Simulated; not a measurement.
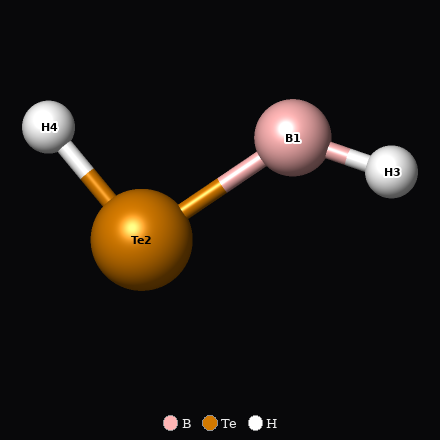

The system is BH₂Te, SMILES [BH][TeH], spin multiplicity 2; the picture shows the reference structure. The first coordinate is: angle H3–B1–Te2; the second: dihedral H3–B1–Te2–H4. Nothing is relaxed (all other coordinates rigid). The grid has 13 × 12 points; 91 points were computed and 65 follow by symmetry. Points are written as (first, second). All energies are given in eV relative to the lowest grid point. Energies and slopes of some neighbouring points disagree (a jump in structure or state, or too coarse a mesh). These are results of UKS PBE0-D4/def2-TZVP, not measurements.

Its coordinates:

```xyz
4

B    -0.0941   -0.8707    0.2748
Te    0.4068    1.1140   -0.0681
H     0.3955   -1.6080    1.0711
H    -0.7081    1.3648   -1.2779
```

Range: angle H3–B1–Te2 from 92.1 to 162.1°; dihedral H3–B1–Te2–H4 from −180 to 150°.

What will the energy surface look like?

Answer. The lowest grid point is at (127.1°, −180°). Some other grid points that lie below all their computed neighbours, which need not make them true minima: (133.0°, 0°) (0.044 eV higher). The highest grid point, (92.1°, −90°), lies 1.46 eV above the lowest.

| dihedral H3–B1–Te2–H4 ↓, angle H3–B1–Te2 → | 92.1 | 98.0 | 103.8 | 109.6 | 115.5 | 121.3 | 127.1 | 133.0 | 138.8 | 144.6 | 150.5 | 156.3 | 162.1 |
| --- | --- | --- | --- | --- | --- | --- | --- | --- | --- | --- | --- | --- | --- |
| 150 | 0.65 | 0.47 | 0.34 | 0.24 | 0.18 | 0.14 | 0.12 | 0.12 | 0.13 | 0.15 | 0.18 | 0.20 | 0.22 |
| 120 | 1.09 | 0.89 | 0.75 | 0.63 | 0.55 | 0.49 | 0.45 | 0.42 | 0.40 | 0.38 | 0.35 | 0.32 | 0.30 |
| 90 | 1.46 | 1.26 | 1.10 | 0.98 | 0.89 | 0.84 | 0.81 | 0.78 | 0.68 | 0.57 | 0.47 | 0.40 | 0.33 |
| 60 | 1.13 | 0.93 | 0.77 | 0.64 | 0.55 | 0.48 | 0.43 | 0.40 | 0.37 | 0.35 | 0.33 | 0.31 | 0.29 |
| 30 | 0.78 | 0.59 | 0.44 | 0.32 | 0.24 | 0.18 | 0.15 | 0.14 | 0.14 | 0.15 | 0.17 | 0.19 | 0.22 |
| 0 | 0.65 | 0.47 | 0.32 | 0.21 | 0.13 | 0.08 | 0.05 | 0.04 | 0.05 | 0.08 | 0.11 | 0.15 | 0.19 |
| −30 | 0.78 | 0.59 | 0.44 | 0.32 | 0.24 | 0.18 | 0.15 | 0.14 | 0.14 | 0.15 | 0.17 | 0.19 | 0.22 |
| −60 | 1.13 | 0.93 | 0.77 | 0.64 | 0.55 | 0.48 | 0.43 | 0.40 | 0.37 | 0.35 | 0.33 | 0.31 | 0.29 |
| −90 | 1.46 | 1.26 | 1.10 | 0.98 | 0.89 | 0.84 | 0.81 | 0.78 | 0.68 | 0.57 | 0.47 | 0.40 | 0.33 |
| −120 | 1.09 | 0.89 | 0.75 | 0.63 | 0.55 | 0.49 | 0.45 | 0.42 | 0.40 | 0.38 | 0.35 | 0.32 | 0.30 |
| −150 | 0.65 | 0.47 | 0.34 | 0.24 | 0.18 | 0.14 | 0.12 | 0.12 | 0.13 | 0.15 | 0.18 | 0.20 | 0.22 |
| −180 | 0.48 | 0.31 | 0.19 | 0.10 | 0.04 | 0.01 | 0.00 | 0.01 | 0.03 | 0.07 | 0.11 | 0.15 | 0.19 |

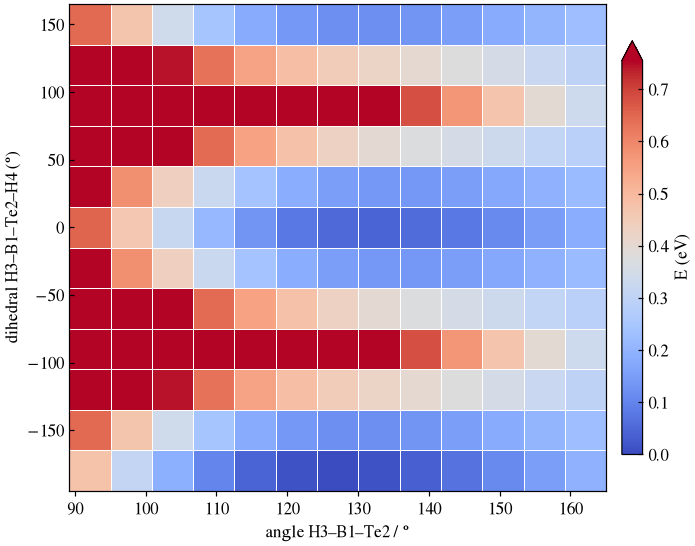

Drawn: one coloured cell a grid point, one colour for all values above the top of the scale.

Each point was launched as `dft run input.yaml --threads 1 --pin off --max-ram 2560MiB --backend cpu --events-out ev --progress --plain --runs-dir out`. The whole map (91 points run) took 10 min on 1 thread of Arm Neoverse N1 (shared host).
